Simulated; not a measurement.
# KBRu: what a guessed cell relaxes into

Aim: relax a trial structure of KBRu and see where it ends.

Method: DFT PBE, scalar-relativistic, plane waves, PAW.

## 1. The starting structure

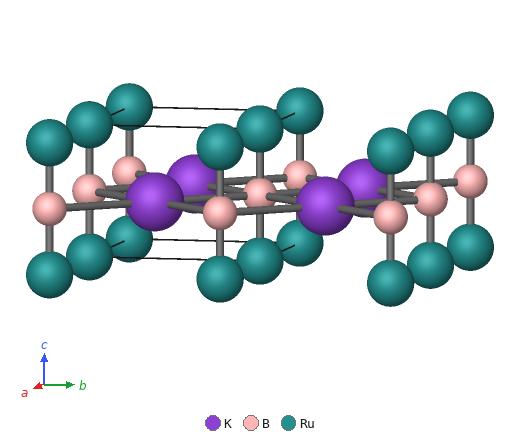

Start, viewed slightly off an axis; potassium purple, boron pink, ruthenium teal. 2×2×1 cells are drawn. Atoms on the faces are drawn again on the opposite ones.

Structure file:

```xyz
3
Lattice="4.4424 0.0000 0.0000 0.0000 4.4424 0.0000 0.0000 0.0000 3.3674" Properties=species:S:1:pos:R:3 pbc="T T T"
K     2.2212    2.2212    1.6837
B     0.0000    0.0000    1.6837
Ru    0.0000    0.0000    0.0000
```

Recipe of the guess: random cell by space group and Wyckoff sites (P4/mmm, No. 123). The dimensions are guesses.

## 2. A first look at the guess

input.yaml reads:

```yaml
crystal:
  lattice:
    - [4.44242133, 0.0, 0.0]
    - [0.0, 4.44242133, 0.0]
    - [0.0, 0.0, 3.36737174]
  atoms:
    - { symbol: K, position: [0.5, 0.5, 0.5] }
    - { symbol: B, position: [0.0, 0.0, 0.5] }
    - { symbol: Ru, position: [0.0, 0.0, 0.0] }
basis:
  ecutwfc: 420
kpoints:
  mp_grid: { grid: [4, 4, 6] }
hamiltonian:
  xc: pbe
scf:
  occupations: { method: gaussian, width: 0.1 }
  lower_state_search: "off"
output:
  forces: true
  stress: true
  eigenvalues: true
```

The run is started by

```console
dft run input.yaml --threads 1 --pin off --max-ram 2560MiB --backend cpu --events-out ev --progress --plain --runs-dir out
```

What it wrote, shortened:

```text
Warning: RAYON_NUM_THREADS=1 ignored (pool sized by the plan → 1); use --threads N
[...]
Pseudopotentials: kind: paw
Pseudopotential: K, paw, valence charge 9, recommended cutoff 420 eV (normal), K.paw
Pseudopotential: B, paw, valence charge 3, recommended cutoff 420 eV (normal), B.paw
Pseudopotential: Ru, paw, valence charge 16, recommended cutoff 420 eV (normal), Ru.paw
Functional definition: PBE
[...]
Crystal: 3 atoms, lattice volume = 66.455 Å³
Basis set: ecut = 420 eV, 1315 PW (Γ), exchange–correlation on 60×60×48 points (8 copies of the dense FFT grid, shifted against one another)
Bands: 18, of which v1, the nominal top of the filled ones, is band 14 counted from 1 (13 counted from 0)
Symmetry: 16 space group operations
Space group: P4/mmm (ITA 123), of the structure as read, at distance tolerance 4.1e-5 Å
k-points: 24 of 96
[...]
SCF iter   1: F=—  HF=-7566.899913 eV  |F-HF|=—  |Δ(HF+E_count)|=         —  Δρ=2.39e-2  dr2=2.03e-1  ethr=1.77e-3  ⟨swp⟩=5.3  Hψ=2137  notcnv=0
[...]
SCF iter   8: F=-7566.859835 eV  HF=-7566.859835 eV  |F-HF|=7.39e-9  |Δ(HF+E_count)|=   1.07e-7  Δρ=4.09e-6  dr2=1.77e-8  ethr=3.57e-10  ⟨swp⟩=4.9  Hψ=1645  notcnv=0
[...]
SCF converged after 8 iterations
Free energy (F): -7566.859835 eV
[...]
E sigma→0 (E₀):  -7566.851784 eV
Entropy (-TS):   -0.016103 eV (-5.368 meV/atom)
Fermi energy:    7.043592 eV
[...]
--- Forces (eV/Å), atoms counted from 1 ---
  atom   1  K      0.00000000    -0.00000000     0.00000000
  atom   2  B     -0.00000000     0.00000000     0.00000000
  atom   3  Ru     0.00000000     0.00000000     0.00000000
[...]
--- Stress (GPa, compression-positive) ---
        0.440722       0.000000       0.000000
        0.000000       0.440722       0.000000
        0.000000       0.000000      57.289659
  P = ⅓ Tr σ = 19.3904 GPa (193.904 kbar)
--- Band table (eV; the first three rows and the last of 24) ---
  k-point 0: bands = ["-64.3393", "-35.5938", "-34.0835", "-34.0835", "-22.9398", "-6.3928", "-6.3928", "-6.2275", "-1.0863", "4.6474", "6.0100", "6.0100", "6.0774", "6.7523", "7.5328", "7.5328", "11.9399", "11.9428"]
[...]
```

Wall time 1.1 s (1 thread of Intel Xeon 6975P-C (Granite Rapids), shared host); peak memory 0.39 GiB.

The probe gives pressure 19.4 GPa, largest force 0.00 eV/Å, gap on this mesh none (metal). A guess like this is first relaxed loosely on the coarse mesh.

## 3. A loose first relaxation

input.yaml: that of step 2 with these lines changed.

```diff
@@ -22 +22,6 @@
   eigenvalues: true
+relax:
+  adjacent_minimum: "off"
+  f_tol: 0.04
+  max_steps: 70
+  cell: { stress_tol: 0.4 }
```

The run is started by

```console
dft run input.yaml --threads 1 --pin off --max-ram 2560MiB --backend cpu --events-out ev --progress --plain --runs-dir out
```

What it wrote:

```text
Warning: RAYON_NUM_THREADS=1 ignored (pool sized by the plan → 1); use --threads N
Engine: dft, x86_64-unknown-linux-gnu
[... 5 set-up lines as earlier in the session ...]
  parameter kappa = 0.804
  parameter beta = 0.06672455060314922
  exchange = pbe_x(kappa = kappa, mu = beta*pi^2/3)
  correlation = pbe_c(beta = beta)
Crystal: 3 atoms, lattice volume = 66.455 Å³
Basis set: ecut = 420 eV, 1315 PW (Γ), exchange–correlation on 60×60×48 points (8 copies of the dense FFT grid, shifted against one another)
Bands: 18, of which v1, the nominal top of the filled ones, is band 14 counted from 1 (13 counted from 0)
[... 2 set-up lines as earlier in the session ...]
k-points: 24 of 96
Non-local potential: K, projectors of the file, l = 0: 3, l = 1: 2, l = 2: 2
Non-local potential: B, projectors of the file, l = 0: 2, l = 1: 2, l = 2: 1
Non-local potential: Ru, projectors of the file, l = 0: 3, l = 1: 2, l = 2: 2, l = 3: 1
PAW form: soft (Blöchl's): semilocal exchange-correlation on the pseudo side does not see the compensation charge
PAW one-centre angular grid: K, 110 points (default); XC on 64 Gauss nodes
PAW one-centre angular grid: B, 110 points (default); XC on 64 Gauss nodes
PAW one-centre angular grid: Ru, 590 points (default); XC on 64 Gauss nodes
Initial density: superposition of atomic densities (neutral atoms: chi_scale 0, normalization atom), corrected by the library's trained network
Initial wavefunctions: pseudopotential atomic-orbital guess
Functional: x = pbe(κ = 0.804, μ = 0.2195149727645171), c = pbe(β = 0.06672455060314922)
SCF iter   1: F=—  HF=-7566.899913 eV  |F-HF|=—  |Δ(HF+E_count)|=         —  Δρ=2.39e-2  dr2=2.03e-1  ethr=1.77e-3  ⟨swp⟩=5.3  Hψ=2137  notcnv=0
preconditioner: auto → Kerker (q_TF=auto, 2.362 Å⁻¹)  [metal: Δε(μ)=0.064 eV  Ē_g=9.450 eV  σ=0.100 eV  W_gap=0.33  n_scr=18 (ndim 8)  ℏωp=19.3 eV  f_vac=0.000  D(μ)=2.47/eV (n_scr^D=18)]
SCF iter   2: F=—  HF=-7566.863431 eV  |F-HF|=—  |Δ(HF+E_count)|=   3.65e-2  Δρ=1.07e-2  dr2=2.68e-2  ethr=7.25e-4  ⟨swp⟩=1.6  Hψ=642  notcnv=0
SCF iter   3: F=—  HF=-7566.859945 eV  |F-HF|=—  |Δ(HF+E_count)|=   3.49e-3  Δρ=2.54e-3  dr2=2.93e-3  ethr=9.59e-5  ⟨swp⟩=2.8  Hψ=755  notcnv=0
SCF iter   4: F=—  HF=-7566.859886 eV  |F-HF|=—  |Δ(HF+E_count)|=   5.90e-5  Δρ=5.19e-4  dr2=3.49e-4  ethr=1.04e-5  ⟨swp⟩=1.2  Hψ=448  notcnv=0
SCF iter   5: F=—  HF=-7566.859846 eV  |F-HF|=—  |Δ(HF+E_count)|=   4.05e-5  Δρ=1.96e-4  dr2=2.62e-5  ethr=1.25e-6  ⟨swp⟩=2.2  Hψ=573  notcnv=0
SCF iter   6: F=—  HF=-7566.859835 eV  |F-HF|=—  |Δ(HF+E_count)|=   1.12e-5  Δρ=4.67e-5  dr2=1.09e-6  ethr=9.36e-8  ⟨swp⟩=2.0  Hψ=627  notcnv=0
SCF iter   7: F=—  HF=-7566.859835 eV  |F-HF|=—  |Δ(HF+E_count)|=   5.57e-7  Δρ=1.54e-5  dr2=2.14e-7  ethr=3.57e-10  ⟨swp⟩=6.8  Hψ=2207  notcnv=0
SCF iter   8: F=-7566.859835 eV  HF=-7566.859835 eV  |F-HF|=7.39e-9  |Δ(HF+E_count)|=   1.07e-7  Δρ=4.09e-6  dr2=1.77e-8  ethr=3.57e-10  ⟨swp⟩=4.9  Hψ=1645  notcnv=0
SCF 1 converged in 8 iterations: F = -7566.859835 eV  dr2 = 1.77e-8
relax step   1: F+E_penalty+E_count = -7566.85983539 eV  Δ(F+E_penalty+E_count) = +0.000e0 eV  max|allowed force component| = 2.104e-30 eV/Å  Δτ_max = 0.0000 Å  P = +19.390 GPa  Ω = 66.455 Å³  (8 SCF iters, dr2 threshold 1.00e-7 eV, accepted)
Crystal: 3 atoms, lattice volume = 69.690 Å³
Basis set: ecut = 420 eV, 1363 PW (Γ), exchange–correlation on 60×60×48 points (8 copies of the dense FFT grid, shifted against one another)
Initial density: handed on by an earlier stage of this run
Initial wavefunctions: those handed on with the density
iter 1 solved again at ethr=3.30e-4 eV; its pass at ethr=3.10e-3 eV (dr2=9.23e-2 eV) is discarded
SCF iter   1: F=—  HF=-7567.784767 eV  |F-HF|=—  |Δ(HF+E_count)|=         —  Δρ=9.30e-3  dr2=9.43e-2  ethr=3.30e-4  ⟨swp⟩=1.0  Hψ=2728  notcnv=0
preconditioner: auto → Kerker (q_TF=auto, 2.344 Å⁻¹)  [metal: Δε(μ)=0.032 eV  Ē_g=9.017 eV  σ=0.100 eV  W_gap=0.18  n_scr=18 (ndim 8)  ℏωp=18.9 eV  f_vac=0.000  D(μ)=3.57/eV (n_scr^D=30)]
SCF iter   2: F=—  HF=-7567.767577 eV  |F-HF|=—  |Δ(HF+E_count)|=   1.72e-2  Δρ=4.63e-3  dr2=2.56e-2  ethr=3.30e-4  ⟨swp⟩=1.9  Hψ=496  notcnv=0
SCF iter   3: F=—  HF=-7567.760679 eV  |F-HF|=—  |Δ(HF+E_count)|=   6.90e-3  Δρ=8.08e-4  dr2=1.16e-3  ethr=9.14e-5  ⟨swp⟩=2.0  Hψ=599  notcnv=0
SCF iter   4: F=—  HF=-7567.760554 eV  |F-HF|=—  |Δ(HF+E_count)|=   1.24e-4  Δρ=4.09e-4  dr2=1.80e-4  ethr=4.13e-6  ⟨swp⟩=1.8  Hψ=650  notcnv=0
SCF iter   5: F=—  HF=-7567.760514 eV  |F-HF|=—  |Δ(HF+E_count)|=   4.02e-5  Δρ=1.12e-4  dr2=1.55e-5  ethr=6.41e-7  ⟨swp⟩=2.2  Hψ=541  notcnv=0
SCF iter   6: F=—  HF=-7567.760513 eV  |F-HF|=—  |Δ(HF+E_count)|=   7.70e-7  Δρ=4.44e-5  dr2=1.76e-6  ethr=5.54e-8  ⟨swp⟩=2.3  Hψ=678  notcnv=0
SCF iter   7: F=—  HF=-7567.760513 eV  |F-HF|=—  |Δ(HF+E_count)|=   3.16e-8  Δρ=3.28e-5  dr2=7.08e-7  ethr=1.07e-9  ⟨swp⟩=6.5  Hψ=2115  notcnv=0
SCF iter   8: F=-7567.760513 eV  HF=-7567.760513 eV  |F-HF|=5.65e-9  |Δ(HF+E_count)|=   6.91e-9  Δρ=7.89e-6  dr2=4.61e-8  ethr=1.07e-9  ⟨swp⟩=4.6  Hψ=1690  notcnv=0
SCF 2 converged in 8 iterations: F = -7567.760513 eV  dr2 = 4.61e-8
relax step   2: F+E_penalty+E_count = -7567.76051313 eV  Δ(F+E_penalty+E_count) = -9.007e-1 eV  max|allowed force component| = 2.169e-30 eV/Å  Δτ_max = 0.0000 Å  P = +11.284 GPa  Ω = 69.690 Å³  energy of the carried Pulay correction = -1.122e-3 eV  (8 SCF iters, dr2 threshold 3.00e-7 eV, accepted)
Crystal: 3 atoms, lattice volume = 72.309 Å³
Basis set: ecut = 420 eV, 1429 PW (Γ), exchange–correlation on 60×60×48 points (8 copies of the dense FFT grid, shifted against one another)
iter 1 solved again at ethr=2.09e-4 eV; its pass at ethr=3.10e-3 eV (dr2=5.86e-2 eV) is discarded
SCF iter   1: F=—  HF=-7568.306378 eV  |F-HF|=—  |Δ(HF+E_count)|=         —  Δρ=7.92e-3  dr2=5.93e-2  ethr=2.09e-4  ⟨swp⟩=1.0  Hψ=2707  notcnv=0
preconditioner: auto → Kerker (q_TF=auto, 2.329 Å⁻¹)  [metal: Δε(μ)=0.039 eV  Ē_g=8.671 eV  σ=0.100 eV  W_gap=0.22  n_scr=18 (ndim 8)  ℏωp=18.5 eV  f_vac=0.004  D(μ)=4.49/eV (n_scr^D=46)]
SCF iter   2: F=—  HF=-7568.295321 eV  |F-HF|=—  |Δ(HF+E_count)|=   1.11e-2  Δρ=3.90e-3  dr2=1.90e-2  ethr=2.09e-4  ⟨swp⟩=1.2  Hψ=437  notcnv=0
SCF iter   3: F=—  HF=-7568.290376 eV  |F-HF|=—  |Δ(HF+E_count)|=   4.94e-3  Δρ=7.92e-4  dr2=1.28e-3  ethr=6.80e-5  ⟨swp⟩=2.0  Hψ=563  notcnv=0
SCF iter   4: F=—  HF=-7568.290235 eV  |F-HF|=—  |Δ(HF+E_count)|=   1.41e-4  Δρ=4.14e-4  dr2=3.27e-4  ethr=4.56e-6  ⟨swp⟩=2.0  Hψ=610  notcnv=0
SCF iter   5: F=—  HF=-7568.290209 eV  |F-HF|=—  |Δ(HF+E_count)|=   2.59e-5  Δρ=1.18e-4  dr2=1.38e-5  ethr=1.17e-6  ⟨swp⟩=2.0  Hψ=494  notcnv=0
SCF iter   6: F=—  HF=-7568.290160 eV  |F-HF|=—  |Δ(HF+E_count)|=   4.88e-5  Δρ=5.57e-5  dr2=4.51e-6  ethr=4.92e-8  ⟨swp⟩=2.3  Hψ=695  notcnv=0
SCF iter   7: F=—  HF=-7568.290160 eV  |F-HF|=—  |Δ(HF+E_count)|=   2.61e-7  Δρ=2.18e-5  dr2=5.41e-7  ethr=1.61e-8  ⟨swp⟩=2.2  Hψ=539  notcnv=0
SCF iter   8: F=-7568.290160 eV  HF=-7568.290160 eV  |F-HF|=5.66e-9  |Δ(HF+E_count)|=   1.24e-7  Δρ=5.00e-6  dr2=2.55e-8  ethr=1.07e-9  ⟨swp⟩=5.3  Hψ=1792  notcnv=0
SCF 3 converged in 8 iterations: F = -7568.290160 eV  dr2 = 2.55e-8
relax step   3: F+E_penalty+E_count = -7568.29016030 eV  Δ(F+E_penalty+E_count) = -5.296e-1 eV  max|allowed force component| = 1.893e-29 eV/Å  Δτ_max = 0.0000 Å  P = +5.186 GPa  Ω = 72.309 Å³  energy of the carried Pulay correction = -1.996e-3 eV  (8 SCF iters, dr2 threshold 3.00e-7 eV, accepted)
[... 12 lines left out ...]
relax step   4: F+E_penalty+E_count = -7568.52029581 eV  Δ(F+E_penalty+E_count) = -2.301e-1 eV  max|allowed force component| = 2.071e-30 eV/Å  Δτ_max = 0.0000 Å  P = +0.864 GPa  Ω = 72.443 Å³  energy of the carried Pulay correction = -2.059e-3 eV  (7 SCF iters, dr2 threshold 3.00e-7 eV, accepted)
[... 12 lines left out ...]
relax step   5: F+E_penalty+E_count = -7568.53992281 eV  Δ(F+E_penalty+E_count) = -1.963e-2 eV  max|allowed force component| = 1.303e-28 eV/Å  Δτ_max = 0.0000 Å  P = +0.036 GPa  Ω = 71.220 Å³  energy of the carried Pulay correction = -1.671e-3 eV  (7 SCF iters, dr2 threshold 3.00e-7 eV, accepted)
[... 12 lines left out ...]
relax step   6: F+E_penalty+E_count = -7568.54047868 eV  Δ(F+E_penalty+E_count) = -5.559e-4 eV  max|allowed force component| = 6.794e-29 eV/Å  Δτ_max = 0.0000 Å  P = -0.008 GPa  Ω = 70.846 Å³  energy of the carried Pulay correction = -1.549e-3 eV  (7 SCF iters, dr2 threshold 3.00e-7 eV, accepted)
[... 11 lines left out ...]
relax step   7: F+E_penalty+E_count = -7568.55532017 eV  Δ(F+E_penalty+E_count) = -1.484e-2 eV  max|allowed force component| = 2.531e-29 eV/Å  Δτ_max = 0.0000 Å  P = +0.309 GPa  Ω = 70.846 Å³  stress off target by 8.80e-1 GPa  SCF on the basis re-selected at this cell (its energy is not comparable with the rows above)  (6 SCF iters)
[... 13 lines left out ...]
relax step   8: F+E_penalty+E_count = -7568.55586773 eV  Δ(F+E_penalty+E_count) = -5.476e-4 eV  max|allowed force component| = 8.645e-30 eV/Å  Δτ_max = 0.0000 Å  P = +0.029 GPa  Ω = 71.012 Å³  energy of the carried Pulay correction = -6.097e-5 eV  (6 SCF iters, dr2 threshold 3.00e-7 eV, accepted)
iter 1 solved again at ethr=4.77e-7 eV; its pass at ethr=3.10e-3 eV (dr2=1.34e-4 eV) is discarded
SCF iter   1: F=—  HF=-7568.555894 eV  |F-HF|=—  |Δ(HF+E_count)|=         —  Δρ=1.01e-5  dr2=3.66e-8  ethr=4.77e-7  ⟨swp⟩=3.0  Hψ=3159  notcnv=0
eigensolver tolerance schedule: the retry pair's looser diagonalisation over-reported the residual by 3648.13 of it (diagonalisation noise at 1.28 of the residual, at the tolerance the schedule requests for it); recorded, not acted on — ethr = c·dr2/N_el stays at c = 1.0e-1
preconditioner: auto → Kerker (q_TF=auto, 2.336 Å⁻¹)  [metal: Δε(μ)=0.027 eV  Ē_g=8.256 eV  σ=0.100 eV  W_gap=0.15  n_scr=18 (ndim 8)  ℏωp=18.7 eV  f_vac=0.004  D(μ)=6.05/eV (n_scr^D=80)]
SCF iter   2: F=—  HF=-7568.555925 eV  |F-HF|=—  |Δ(HF+E_count)|=   3.10e-5  Δρ=4.59e-6  dr2=4.56e-9  ethr=1.31e-10  ⟨swp⟩=3.0  Hψ=916  notcnv=0
iter 3 did not close the SCF: its close was put off for the readings that it lacked (scf_convergence_deferred on its scf_iter line)
SCF iter   3: F=-7568.555925 eV  HF=-7568.555925 eV  |F-HF|=5.37e-11  |Δ(HF+E_count)|=   3.05e-9  Δρ=1.44e-6  dr2=1.20e-9  ethr=1.63e-11  ⟨swp⟩=1.1  Hψ=434  notcnv=0
iter 4 did not close the SCF: its close was put off for the readings that it lacked (scf_convergence_deferred on its scf_iter line)
SCF iter   4: F=-7568.555925 eV  HF=-7568.555925 eV  |F-HF|=2.38e-10  |Δ(HF+E_count)|=  4.59e-10  Δρ=5.19e-7  dr2=3.93e-10  ethr=4.29e-12  ⟨swp⟩=1.7  Hψ=489  notcnv=0
iter 5 did not close the SCF: its close was put off for the readings that it lacked (scf_convergence_deferred on its scf_iter line)
SCF iter   5: F=-7568.555925 eV  HF=-7568.555925 eV  |F-HF|=1.55e-11  |Δ(HF+E_count)|=    0.00e0  Δρ=2.59e-7  dr2=3.40e-11  ethr=1.40e-12  ⟨swp⟩=1.6  Hψ=452  notcnv=0
SCF iter   6: F=-7568.555925 eV  HF=-7568.555925 eV  |F-HF|=0.00e0  |Δ(HF+E_count)|=  3.64e-12  Δρ=5.33e-8  dr2=1.83e-12  ethr=1.00e-12  ⟨swp⟩=2.1  Hψ=1197  notcnv=0
SCF 9 converged in 6 iterations: F = -7568.555925 eV  dr2 = 1.83e-12
relax step   9: F+E_penalty+E_count = -7568.55592516 eV  Δ(F+E_penalty+E_count) = -5.743e-5 eV  max|allowed force component| = 8.365e-30 eV/Å  Δτ_max = 0.0000 Å  P = +0.028 GPa  Ω = 71.012 Å³  stress off target by 7.78e-2 GPa  SCF on the basis re-selected at this cell (its energy is not comparable with the rows above)  (6 SCF iters)
basis re-selected at this cell: Δ(F+E_penalty+E_count) = -5.743e-5 eV, ΔP = -0.001 GPa vs the last step (what re-selecting the basis moved, of the pressure what is left beyond the Pulay correction that the steps carried, after the strain that the cell walked since its last selection, with what the two solves' SCF thresholds leave and, on support functions, any second-order correction that the steps lacked; it is no measure of the basis error at this ecutwfc). This SCF's stress stands 7.78e-2 GPa from its target on what of the cell is left free (relax.cell.stress_tol is 4.00e-1 GPa) and its largest allowed force component is 8.37e-30 eV/Å (relax.f_tol is 4.00e-2 eV/Å): within both
SCF converged after 6 iterations
Free energy (F): -7568.555925 eV
Harris-Foulkes:  -7568.555925 eV  (|F-HF|=0.00e0)
Internal energy: -7568.525688 eV  (E = F + TS)
E sigma→0 (E₀):  -7568.540807 eV
Entropy (-TS):   -0.030237 eV (-10.079 meV/atom)
Fermi energy:    6.097230 eV
--- Per-component energies (eV) ---
  E_band       = -380.967396
  E_kinetic    = 813.077906
  E_local      = -2970.236868  (includes V_loc(G=0)·N_el)
  E_nonlocal   = 374.605989
  E_hartree    = 1046.965980
  E_xc         = -353.354489
  E_vxc        = -436.022314  (∫ρ·V_xc dr)
  E_paw        = -4323.148927  (= ΣΔE_a)
  E_vpaw       = -256.323850  (= ΣTr[D̂ρ^β])
  E_aug_tail   = -0.000189  (compensation charges beyond the density's cutoff)
  E_ewald      = -2156.435090
  E_smearing   = -0.030237  (= −TS)
  E_closure    = 0.000000  (closes the sum)
  Σ components = -7568.555925   (vs F -7568.555925, Δ=0.00e0)
--- Forces (eV/Å), atoms counted from 1 ---
  atom   1  K      0.00000000     0.00000000     0.00000000
  atom   2  B      0.00000000     0.00000000     0.00000000
  atom   3  Ru     0.00000000     0.00000000     0.00000000
  max |Σ_I F_I| component: 1.28e-29 eV/Å
--- Stress (GPa, compression-positive) ---
        0.003821       0.000000       0.000000
        0.000000       0.003821       0.000000
        0.000000       0.000000       0.077767
  P = ⅓ Tr σ = 0.0285 GPa (0.285 kbar)
--- Band table (eV; the first three rows and the last of 24) ---
  k-point 0: bands = ["-65.2581", "-35.7378", "-35.1341", "-35.1341", "-23.2195", "-6.7205", "-6.7205", "-6.6869", "-1.1754", "4.3668", "5.3643", "5.4889", "5.4889", "6.0895", "7.3456", "7.3456", "7.9463", "11.1906"]
  k-point 1: bands = ["-65.2582", "-35.7367", "-35.1338", "-35.1338", "-23.2157", "-6.7459", "-6.7158", "-6.7158", "-0.8596", "4.3523", "4.8321", "4.8321", "5.4286", "6.1166", "6.5961", "8.3661", "8.3661", "11.5098"]
  k-point 2: bands = ["-65.2584", "-35.7346", "-35.1331", "-35.1331", "-23.2082", "-6.8605", "-6.7062", "-6.7062", "0.0617", "3.4844", "4.1107", "4.1107", "5.4046", "5.5647", "6.1719", "10.0610", "10.0610", "11.3639"]
  k-point 23: bands = ["-65.2584", "-35.7332", "-35.1348", "-35.1348", "-23.1926", "-6.8762", "-6.8154", "-6.8154", "1.7034", "2.0553", "3.5291", "3.5291", "5.7790", "6.4195", "8.0042", "8.7528", "8.7528", "10.7753"]
--- Relaxed structure (7 steps of the walk, 7 accepted, 2 SCFs on fresh bases) ---
  F+E_penalty+E_count = -7568.55592516 eV   max|allowed force component| = 8.365e-30 eV/Å   (the final SCF, on the basis selected at the relaxed cell)
  cell:  # Å, volume = 71.0122 Å³
    - [4.252703032290403, 1.069338203436259e-33, 0.0]
    - [1.069338203436259e-33, 4.252703032290403, 0.0]
    - [0.0, 0.0, 3.926477128656648]
  atoms:
    - { symbol: K, position: [0.5, 0.5, 0.5] }
    - { symbol: B, position: [-7.3807622742835e-36, 6.844492740014337e-37, 0.5] }
    - { symbol: Ru, position: [-7.232582534551232e-36, 1.3406738356729114e-36, 0.0] }
```

Run time: 12 s. Hardware: 1 thread of Intel Xeon 6975P-C (Granite Rapids), shared host; peak memory 0.41 GiB.

The steps of the relaxation:

```csv
step,energy from step 1 (eV/cell),largest force component (eV/Å),pressure (GPa),volume (Å³)
1,0.0000,0.0000,19.39,66.46
2,-0.9007,0.0000,11.28,69.69
3,-1.4303,0.0000,5.19,72.31
4,-1.6605,0.0000,0.86,72.44
5,-1.6801,0.0000,0.04,71.22
6,-1.6806,0.0000,-0.01,70.85
7,-1.6955,0.0000,0.31,70.85
8,-1.6960,0.0000,0.03,71.01
9,-1.6961,0.0000,0.03,71.01
```

Step 1 is the start. Steps 7, 9 each repeat the geometry before them on a plane-wave basis chosen anew, so the energy can jump there without any move.

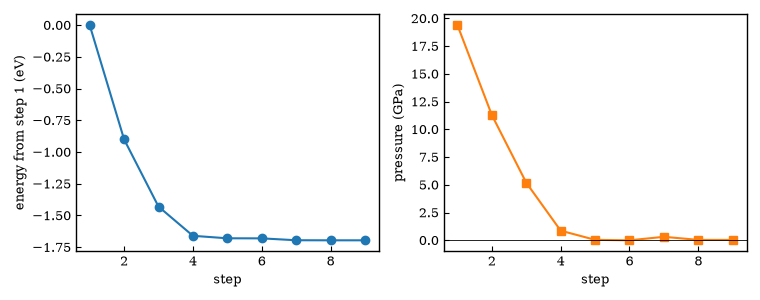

Energy and pressure along the relaxation.

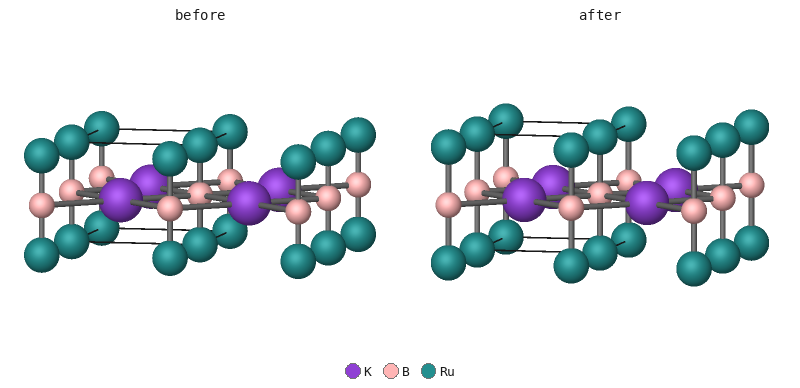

Before and after, at one scale.

|  | before | after | change |
| --- | --- | --- | --- |
| a (Å) | 4.442 | 4.253 | -4.3 % |
| b (Å) | 4.442 | 4.253 | -4.3 % |
| c (Å) | 3.367 | 3.926 | +16.6 % |
| volume (Å³/atom) | 22.15 | 23.67 | +6.9 % |
| shortest distance (Å) | 1.684 | 1.963 | +16.6 % |
| space group (0.01 Å) | P4/mmm | P4/mmm | same |

The run keeps the 16 symmetry operations of the start, so it could not have lowered the symmetry.

[end of part 1 of 2]
